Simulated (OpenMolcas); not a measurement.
SnNH4F (charge +1): single-point calculation (part 1 of 3)

SnNH4F, charge +1, multiplicity 2, computed with ROMP2/def2-SVP, ROHF (OpenMolcas 26.06).

The geometry is that of the parent species in another charge or spin state. The geometry comes from this level: PBE0-D4/def2-TZVP.

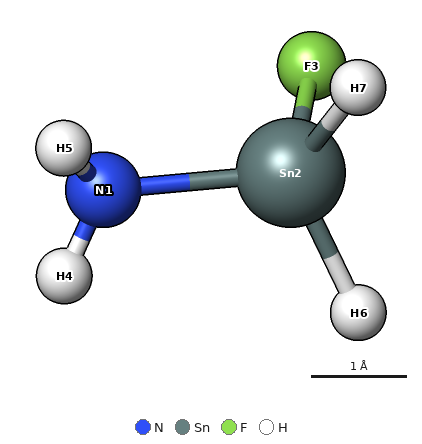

**Figure 1.** The structure as given in the input (ball-and-stick view, seen at a tilt; atoms are numbered from 1 in the order of the input). Sticks mark near contacts. Bond lengths as drawn: F–Sn 1.93 Å, H–N 1.01 Å, H–Sn 1.70 Å and N–Sn 1.99 Å.

## Input
```
* FH4NSn ROMP2

&gateway
  baslib = $CurrDir
  coord = geom.xyz
  basis = def2-SVP
  group = NoSym

&seward

&scf
  uhf
  charge = 1
  spin = 2
  thresholds = 1e-10 1e-07 1e-07 1e-05
  prorbitals = 1 1

&rasscf
  fileorb = $Project.UnaOrb
  spin = 2
  nactel = 1 0 0
  inactive = 20
  ras2 = 1
  outorbitals = Canonical
  orblisting = Nothing

&caspt2
  ipea = 0.0
  frozen = 6
```

## File geom.xyz
```
7

N     -0.824600     0.088300    -0.943000
Sn     0.497700    -0.065100     0.542900
F      0.233900    -1.827500     1.272400
H     -1.584200     0.741400    -0.829600
H     -0.469500     0.125500    -1.885700
H      0.113100     0.971100     1.833800
H      2.094900    -0.101800    -0.036600
```

Launch command:
```bash
export MOLCAS_MEM=1860
pymolcas mol.inp > mol.log
```

## What the program printed
```
--- Start Module: gateway ---

                                              &GATEWAY

                       available to each process: 1.9 GB of memory, 1 thread

 Basis Set     1 Label: N.DEF2-SVP
 Basis set is read from library:.
 basistype.tbl is not found

 Basis Set     2 Label: SN.DEF2-SVP
 Basis set is read from library:.
 basistype.tbl is not found

 Basis Set     3 Label: F.DEF2-SVP
 Basis set is read from library:.
 basistype.tbl is not found

 Basis Set     4 Label: H.DEF2-SVP
 Basis set is read from library:.
 basistype.tbl is not found

++    Symmetry information:
      ---------------------

                    Character Table for C1

                             E
                    a        1  x, y, xy, Rz, z, xz, Ry, yz, Rx, I
--

++    Basis set information:
      ----------------------

      Basis set label: N.DEF2-SVP.........

      Electronic valence basis set:
      ------------------
      Associated Effective Charge   7.000000 au
      Associated Actual Charge      7.000000 au
      Nuclear Model: Point charge

      Shell  nPrim  nBasis  Cartesian Spherical Contaminant
         s       7       3        X
         p       4       2        X
         d       1       1                 X

      Basis set label: SN.DEF2-SVP....ECP.....

      Electronic valence basis set:
      ------------------
      Associated Effective Charge  22.000000 au
      Associated Actual Charge     50.000000 au
      Nuclear Model: Point charge

      Shell  nPrim  nBasis  Cartesian Spherical Contaminant
         s      10       4        X
         p       7       4        X
         d       6       2                 X

      Pseudo Potential specification:
      =======================================

      Number of Core Electrons:  28

      Potential  nTerms
           H       2
         s-H       4
         p-H       6
         d-H       6

      Effective Core Potential specification:
      =======================================

      Basis set label: F.DEF2-SVP.........

      Electronic valence basis set:
      ------------------
      Associated Effective Charge   9.000000 au
      Associated Actual Charge      9.000000 au
      Nuclear Model: Point charge

      Shell  nPrim  nBasis  Cartesian Spherical Contaminant
         s       7       3        X
         p       4       2        X
         d       1       1                 X

      Basis set label: H.DEF2-SVP.........

      Electronic valence basis set:
      ------------------
      Associated Effective Charge   1.000000 au
      Associated Actual Charge      1.000000 au
      Nuclear Model: Point charge

      Shell  nPrim  nBasis  Cartesian Spherical Contaminant
         s       4       2        X
         p       1       1        X
--

++    Molecular structure info:
      -------------------------

                    ************************************************
                    **** Cartesian Coordinates / bohr, angstrom ****
                    ************************************************

     Center  Label                x              y              z                     x              y              z
        1      N1              -1.558268       0.166863      -1.782012             -0.824600       0.088300      -0.943000
        2      SN2              0.940517      -0.123021       1.025932              0.497700      -0.065100       0.542900
        3      F3               0.442007      -3.453474       2.404488              0.233900      -1.827500       1.272400
        4      H4              -2.993704       1.401043      -1.567717             -1.584200       0.741400      -0.829600
        5      H5              -0.887226       0.237161      -3.563457             -0.469500       0.125500      -1.885700
        6      H6               0.213728       1.835113       3.465380              0.113100       0.971100       1.833800
        7      H7               3.958787      -0.192374      -0.069164              2.094900      -0.101800      -0.036600

                    ***************************************
                    *    InterNuclear Distances / bohr    *
                    ***************************************

               1 N1            2 SN2           3 F3            4 H4            5 H5            6 H6
    1 N1       0.000000
    2 SN2      3.769948        0.000000
    3 F3       5.885127        3.638797        0.000000
    4 H4       1.905151        4.952563        7.151843        0.000000
    5 H5       1.904937        4.953066        7.141709        3.126475        0.000000
    6 H6       5.784302        3.211451        5.398774        5.983987        7.291783        0.000000
    7 H7       5.787987        3.211542        5.396431        7.288469        5.989861        5.534363

               7 H7
    7 H7       0.000000

                    *******************************************
                    *    InterNuclear Distances / angstrom    *
                    *******************************************

               1 N1            2 SN2           3 F3            4 H4            5 H5            6 H6
    1 N1       0.000000
    2 SN2      1.994971        0.000000
    3 F3       3.114275        1.925569        0.000000
    4 H4       1.008162        2.620783        3.784592        0.000000
    5 H5       1.008049        2.621050        3.779230        1.654459        0.000000
    6 H6       3.060921        1.699426        2.856908        3.166589        3.858645        0.000000
    7 H7       3.062871        1.699475        2.855668        3.856892        3.169698        2.928659

               7 H7
    7 H7       0.000000

                    **************************************
                    *    Valence Bond Angles / degree    *
                    **************************************
                          Atom centers                 Phi
                      4 H4       1 N1       5 H5       110.29
--

            Nuclear Potential Energy            145.28338273 au

--- Stop Module: gateway /rc=_RC_ALL_IS_WELL_ ---

--- Start Module: seward ---

                                              &SEWARD

                       available to each process: 1.9 GB of memory, 1 thread

               SEWARD will generate:
                  Multipole Moment integrals up to order  2
                  Kinetic Energy integrals
                  Nuclear Attraction integrals (point charge)
                  One-Electron Hamiltonian integrals modified with ECP contributions
                  Velocity integrals
                  Pseudo Potential integrals
                  Orbital angular momentum around (  0.6349  -0.4761   0.9048 )
                  Velocity quadrupole around (  0.6349  -0.4761   0.9048 )
                  Two-Electron Repulsion integrals

                   Integrals are discarded if absolute value <: 1.00E-14
                   Integral cutoff threshold is set to       <: 1.00E-16

            Nuclear Potential Energy            145.28338273 au

      Basis set specifications :
      Symmetry species         a
      Basis functions           74

--- Stop Module: seward /rc=_RC_ALL_IS_WELL_ ---
--- Module seward spent 1 second ---

--- Start Module: scf ---

                                                &SCF

                       available to each process: 1.9 GB of memory, 1 thread

++    Input section:
      --------------

      Header of the integral files:

      Cartesian coordinates in angstrom:
      -----------------------------------------------------
      No.  Label        X            Y            Z
      -----------------------------------------------------
       1   N1        -0.82460000   0.08830000  -0.94300000
       2   SN2        0.49770000  -0.06510000   0.54290000
       3   F3         0.23390000  -1.82750000   1.27240000
       4   H4        -1.58420000   0.74140000  -0.82960000
       5   H5        -0.46950000   0.12550000  -1.88570000
       6   H6         0.11310000   0.97110000   1.83380000
       7   H7         2.09490000  -0.10180000  -0.03660000
      -----------------------------------------------------
      Nuclear repulsion energy =  145.28338273
--

++    Orbital specifications:
      -----------------------

      Symmetry species               1
                                     a
      Frozen orbitals                0
      Start temperature = 0.500
      End temperature   = 0.010
      Temperature Factor= 0.460
      Deleted orbitals               0
      Total number of orbitals      74
      Number of basis functions     74
--

      Molecular charge                           1.000

++    Optimization specifications:
      ----------------------------

      SCF Algorithm: Conventional USCF
      D(i)-D(i-1) density differences are used
      Number of density matrices in core                 5
      Maximum number of NDDO SCF iterations            400
      Maximum number of HF SCF iterations              400
      Threshold for SCF energy change             1.00E-10
      Threshold for density matrix                1.00E-07
      Threshold for Fock matrix                   1.00E-07
      Threshold for linear dependence             1.00E-09
      Threshold at which DIIS is turned on        1.50E-01
      Maximum depth in the DIIS procedure                5
      Maximum depth in the BFGS Hessian update          30
      Threshold at which QNR/C2DIIS is turned on  7.50E-02
      Threshold for Norm(delta) (QNR/C2DIIS)      1.00E-05
      All orbitals punched on: UHFORB
--

      Input vectors read from INPORB
      Orbital file label: *Guess orbitals

++ Convergence information
                               UHF SCF        iterations: Energy and convergence statistics

Iter     Tot. SCF        One-elec.       Two-elec.     Energy      Max Dij or  Max Fij      DNorm      TNorm      AccCon     Time
         Energy          Energy          Energy        Change      Delta Norm                                                in Sec.
   1  -342.585164121  -820.312440557   332.443893705   0.00E+00    5.97E-01*   1.69E+01*    1.09E+01   1.44E+02   None         0.
   2  -363.615953511  -879.755560197   370.856223955  -2.10E+01*   3.21E-01*   8.00E-01*    9.77E+00   1.49E+02   EDIIS        0.
   3  -350.070483326  -841.536182350   346.182316292   1.35E+01*   1.52E-01*   3.36E-01*    9.49E+00   1.46E+02   EDIIS        0.
   4  -368.339341999  -873.665199364   360.042474635  -1.83E+01*   5.87E-01*   2.82E-01*    6.03E+00   1.48E+02   EDIIS        0.
   5  -368.378321249  -868.019341540   354.357637560  -3.90E-02*   8.77E-02*   2.40E-01*    3.11E+00   1.47E+02   EDIIS        0.
   6  -369.083909694  -871.438425499   357.071133075  -7.06E-01*   1.10E-01*   6.48E-02*    1.02E+00   1.48E+02   EDIIS        0.
   7  -369.124845756  -871.860757116   357.452528630  -4.09E-02*   4.97E-02*   3.47E-02*    4.01E-01   1.48E+02   EDIIS        0.
   8  -369.127995900  -871.650036557   357.238657926  -3.15E-03*   2.33E-02*   9.20E-03*    1.47E-01   1.48E+02   EDIIS        0.

       Fermi aufbau procedure completed!
      nOcc(alpha)=   21
      nOcc(beta) =   20

   9  -369.128732400  -871.790620867   357.378505736  -7.36E-04*   1.03E-02*   5.06E-03*    6.86E-02   1.48E+02   c2DIIS       0.
  10  -369.128970230  -871.705657677   357.293304716  -2.38E-04*   1.82E-02*   2.49E-03*    3.85E-02   1.48E+02   QNRc2DIIS    0.
  11  -369.129066989  -871.759556687   357.347106967  -9.68E-05*   1.93E-02*   1.56E-03*    2.52E-02   1.48E+02   QNRc2DIIS    0.
  12  -369.129135095  -871.750408869   357.337891044  -6.81E-05*   1.33E-02*   7.18E-04*    2.66E-02   1.48E+02   QNRc2DIIS    0.
  13  -369.129151199  -871.737855782   357.325321852  -1.61E-05*   1.71E-03*   1.92E-04*    1.91E-02   1.48E+02   QNRc2DIIS    0.
  14  -369.129152034  -871.737993380   357.325458615  -8.35E-07*   2.70E-03*   1.29E-04*    2.60E-03   1.48E+02   QNRc2DIIS    0.
  15  -369.129152825  -871.738899063   357.326363507  -7.91E-07*   3.17E-04*   3.45E-05*    3.96E-03   1.48E+02   QNRc2DIIS    0.
  16  -369.129152856  -871.739003520   357.326467933  -3.08E-08*   4.85E-04*   2.39E-05*    4.22E-04   1.48E+02   QNRc2DIIS    0.
  17  -369.129152878  -871.739032941   357.326497332  -2.21E-08*   4.41E-05*   5.05E-06*    5.81E-04   1.48E+02   QNRc2DIIS    0.
  18  -369.129152878  -871.739048665   357.326513056  -5.30E-10*   1.12E-05*   3.73E-06*    5.25E-05   1.48E+02   QNRc2DIIS    0.
  19  -369.129152878  -871.739046741   357.326511131  -1.13E-10*   9.94E-05*   3.48E-06*    1.27E-05   1.48E+02   QNRc2DIIS    0.
  20  -369.129152879  -871.739058772   357.326523162  -4.42E-10*   4.05E-06    5.36E-07*    1.03E-04   1.48E+02   QNRc2DIIS    0.
  21  -369.129152879  -871.739041855   357.326506245  -5.68E-12    7.06E-06    2.44E-07*    5.34E-06   1.48E+02   QNRc2DIIS    0.
  22  -369.129152879  -871.739036901   357.326501291  -2.05E-12    1.18E-06    1.19E-07*    7.18E-06   1.48E+02   QNRc2DIIS    0.
  23  -369.129152879  -871.739036176   357.326500566  -1.59E-12    2.20E-07    1.69E-08     1.82E-06   1.48E+02   QNRc2DIIS    0.

       Convergence after  23 Iterations
--

 *****************************************************************************************************************************
 *                                             SCF/KS-DFT Program, Final results                                             *
 *                                                       Final Results                                                       *
 *****************************************************************************************************************************

::    Total SCF energy                               -369.1291528789
      One-electron energy                            -871.7390361760
      Two-electron energy                             357.3265005661
      Nuclear repulsion energy                        145.2833827310
      Kinetic energy (interpolated)                   238.4831861864
      Virial theorem                                    1.5478204513
      Total spin, S(S+1)                                0.7590229082
      Total spin, S                                     0.5045013232
      Max non-diagonal density matrix element           0.0000000692
      Max non-diagonal Fock matrix element              0.0000000096

      All orbitals with orbital energies smaller than  E(LUMO)+0.5 are printed

++    Molecular orbitals:
      -------------------

      Title: UHF orbitals (alpha)

      Molecular orbitals for symmetry species 1: a

          Orbital            1         2         3         4         5         6         7         8         9        10
          Energy          -26.3969  -15.9574   -6.1214   -4.3158   -4.3107   -4.3076   -1.6721   -1.6064   -1.5783   -1.5776
          Occ. No.          1.0000    1.0000    1.0000    1.0000    1.0000    1.0000    1.0000    1.0000    1.0000    1.0000

          Orbital           11        12        13        14        15        16        17        18        19        20
          Energy           -1.5732   -1.5552   -1.5026   -1.0239   -0.9768   -0.9028   -0.8202   -0.7686   -0.7578   -0.7215
          Occ. No.          1.0000    1.0000    1.0000    1.0000    1.0000    1.0000    1.0000    1.0000    1.0000    1.0000

          Orbital           21        22        23        24        25        26        27        28        29        30
          Energy           -0.6615   -0.1144   -0.0818   -0.0308   -0.0065   -0.0026    0.0061    0.1058    0.1548    0.2018
          Occ. No.          1.0000    0.0000    0.0000    0.0000    0.0000    0.0000    0.0000    0.0000    0.0000    0.0000

          Orbital           31        32        33
          Energy            0.2315    0.2822    0.3279
          Occ. No.          0.0000    0.0000    0.0000

--

      All orbitals with orbital energies smaller than  E(LUMO)+0.5 are printed

++    Molecular orbitals:
      -------------------

      Title: UHF orbitals (beta)

      Molecular orbitals for symmetry species 1: a

          Orbital            1         2         3         4         5         6         7         8         9        10
          Energy          -26.3966  -15.9215   -6.1214   -4.3155   -4.3105   -4.3075   -1.6712   -1.5941   -1.5783   -1.5764
          Occ. No.          1.0000    1.0000    1.0000    1.0000    1.0000    1.0000    1.0000    1.0000    1.0000    1.0000

          Orbital           11        12        13        14        15        16        17        18        19        20
          Energy           -1.5733   -1.5537   -1.3943   -0.9964   -0.9532   -0.8077   -0.7682   -0.7570   -0.7225   -0.6586
          Occ. No.          1.0000    1.0000    1.0000    1.0000    1.0000    1.0000    1.0000    1.0000    1.0000    1.0000

          Orbital           21        22        23        24        25        26        27        28        29        30
          Energy           -0.2458   -0.0961   -0.0578   -0.0266   -0.0027    0.0053    0.0094    0.1079    0.1551    0.2073
          Occ. No.          0.0000    0.0000    0.0000    0.0000    0.0000    0.0000    0.0000    0.0000    0.0000    0.0000

          Orbital           31
          Energy            0.2352
          Occ. No.          0.0000

--

++    Molecular charges:
      ------------------

      Mulliken charges per centre and basis function type
      ---------------------------------------------------
```

Cost: the OpenMolcas run behind this (7 atoms in its input) took 8.4 s of wall time on one thread of Arm Neoverse V2. The host was shared with other jobs.
